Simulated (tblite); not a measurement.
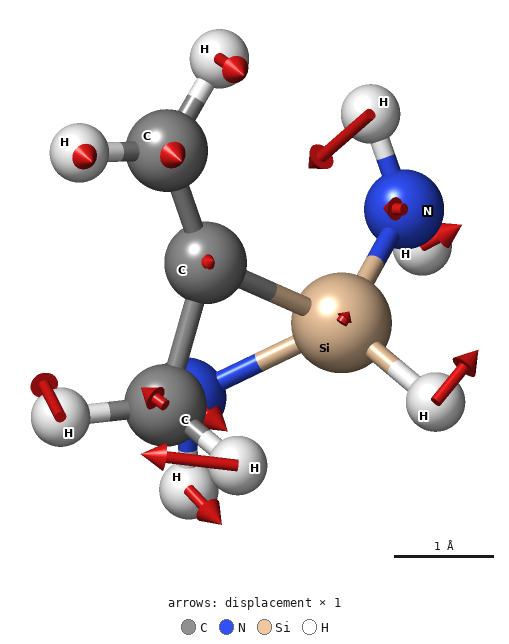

A relaxation of C₃H₈N₂Si. The starting structure is drawn; red arrows show the displacements, at their true length. The two geometries are superimposed by the best rigid fit.

Style: ball-and-stick. Shown from a free direction.

Theory: GFN2-xTB geometry optimisation, gas phase (tblite 0.8.0). 

> Atoms of which element are displaced furthest, and by how much?

Hydrogen: up to 1.14 Å, against 0.58 Å for nitrogen.

> What did the optimiser do to the structure, and how much energy did it gain?

The energy falls by 31.6 kcal/mol in 75 geometry steps. The atom that moves furthest after the best rigid fit is an H atom (1.14 Å). By element the largest moves are H 1.14 Å, N 0.58 Å, C 0.40 Å, Si 0.14 Å. Among the contacts that change: N–Si 1.780 → 1.730 Å, C–Si 1.854 → 1.892 Å, N–Si 1.749 → 1.716 Å, H–N 1.031 → 1.005 Å. Bond angles that change, for instance: Si–N–H 116.8° → 136.7°, N–Si–H 118.1° → 105.4°, C–N–Si 86.7° → 98.9°. Groups turn about N–Si by about 50°, C–C by about 40°, C–Si by about 30°.

Timing: the GFN2-xTB geometry optimisation behind this (14 atoms in its input) took 0.7 s on one thread of Arm Neoverse N1, with a peak memory of 0.18 GiB. The host was shared with other jobs.
